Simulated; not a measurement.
# InP monolayer: optical mode 1 A1 to A' against strain, fitted and tested on a withheld row

System: InP monolayer, 1 In and 1 P in the cell. From the study “InP monolayer under uniaxial strain along the armchair direction, normal to a, with the width clamped”.

Method: DFT PBE, scalar-relativistic, plane waves, PAW; PAW set soft_1. Settings shared by all rows: cutoff 420 eV, 9×9×1 k-mesh. The width is clamped, so the contraction across the strain that a free sheet shows is left out. These are harmonic frequencies at zero temperature: anharmonic shifts, linewidths and thermal expansion are left out. The starting cell was built on a prototype and not taken from a measurement. Only the zone centre was solved, so an instability at another wavevector cannot show here. In a sheet the LO-TO splitting vanishes at the zone centre, so no such term is missing here.

Optical modes are counted from below at rest and tracked from member to member by their patterns, and modes that stay within 0.3 cm⁻¹ of each other stand once; the cell is clamped and the atoms are relaxed.

Results; the value marked ? is withheld:

| strain (%) | optical mode 1 A1 to A' (cm⁻¹) |
| --- | --- |
| -3 | 143.26 |
| -2 | 138.51 |
| -1 | ? |
| 0 | 129.86 |
| 1 | 126.07 |
| 2 | 122.69 |
| 3 | 120.03 |
| 4 | 117.61 |
| 5 | 115.72 |

**Question.** Fit the rows given and predict the optical mode 1 A1 to A' at strain = -1 %.

**Law.** A mode that keeps its pattern shifts smoothly with strain, linearly at first; a cubic holds the slope and its change. In symbols, ω = c0 + c1 x + c2 x² + c3 x³, x in %, with optical mode 1 A1 to A' in cm⁻¹.

**Fit.** Least squares on 8 rows gives c0 = 129.837, c1 = -3.9408, c2 = 0.19739 and c3 = 0.0054617.

| strain (%) | computed | fit | computed − fit |
| --- | --- | --- | --- |
| -3 | 143.26 | 143.288 | -0.028 |
| -2 | 138.51 | 138.464 | 0.046 |
| 0 | 129.86 | 129.837 | 0.023 |
| 1 | 126.07 | 126.099 | -0.029 |
| 2 | 122.69 | 122.789 | -0.099 |
| 3 | 120.03 | 119.939 | 0.091 |
| 4 | 117.61 | 117.582 | 0.028 |
| 5 | 115.72 | 115.750 | -0.030 |

At zero strain the mode shifts by -3.94 cm⁻¹, or -3.04 %, for each percent of strain.

**Prediction.** At strain = -1 % the law predicts 133.970 cm⁻¹. The computed value is 134.02 cm⁻¹, 0.050 above the prediction (under 0.1 % of it). The row lies between fitted rows, so this is an interpolation. The miss is about equal to the rms residual of the fit, 0.055.

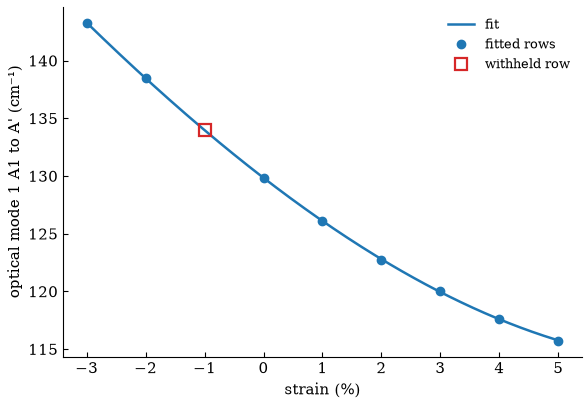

The rows, the fitted law and the withheld row.

Measured cost of this study's runs, whether or not they are used above (PBE, InP, 2 atoms, k-mesh 9×9×1, cutoff 420 eV), all on 4 threads of Arm Neoverse V2, shared host:

| run | runs | wall time |
| --- | --- | --- |
| cell relaxation | 2 | 8.9 to 9 s each |
| DFPT phonons | 9 | 16 to 24 s each |
| relaxation of atoms | 8 | 11 to 14 s each |

[Hosts, paths, dates, database ids (printed as entryN), source tags and the programs' standing remarks are cut or masked in the printed files.]
